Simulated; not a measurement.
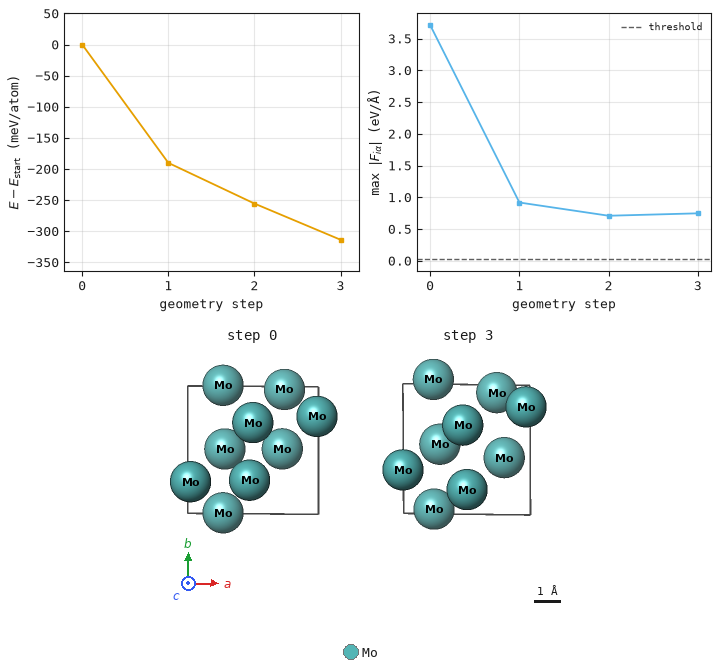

First and last geometry of a relaxation of a free-standing layer of Mo (a generated structure, set up in P1) (coarse preliminary run), with the history of the run. Style: spheres-only. Shown: the cell of the calculation, outlined in the plane, without the vacuum, along the c axis.

Level of theory: DFT PBE, scalar-relativistic, plane waves, PAW. (plane-wave cutoff 420 eV; k-point mesh 4 × 4 × 1; occupations gaussian; smearing width 0.2 eV; no spin polarisation; cell and atoms relaxed; force threshold 0.025 eV/Å; at most 60 steps)

**Did the run converge, and what did it change?**

The run was cut off at its time limit before the relaxation converged, so the last structure is only a point on the way. The atom that moves furthest relative to the cell and the layer's centre is a Mo atom (0.55 Å at 70° to the normal (+c side)). In the plane the drawn cell goes a 5.149 → 4.993 Å (−3.0 %), b 5.013 → 5.101 Å (+1.8 %). Some distances before and after: Mo–Mo 3.323 → 2.506 Å, Mo–Mo 3.814 → 3.060 Å, Mo–Mo 3.431 → 4.152 Å, Mo–Mo 3.564 → 4.262 Å. New bonds form, among them: Mo–Mo (3.32 → 2.51 Å). After 3 geometry steps the energy has fallen by 314 meV per atom. Largest force component: 3.7 eV/Å at the start, 0.75 eV/Å at the end.

```
step  E − E(0), meV/atom  largest force component, eV/Å
   0                0.00                         3.7126
   1             -190.09                         0.9187
   2             -255.48                         0.7103
   3             -313.64                         0.7484
```

The PBE cell relaxation behind this (8 atoms in its input) was stopped at its time limit after 4.8 min of wall time on one thread of Arm Neoverse V2, with a peak memory of 0.88 GiB. Command: `dft run input.yaml --threads 1 --pin off --max-ram 2048MiB --backend cpu --events-out ev --progress --plain --runs-dir out`. The host was shared, so the time is rough. The program was a development build.
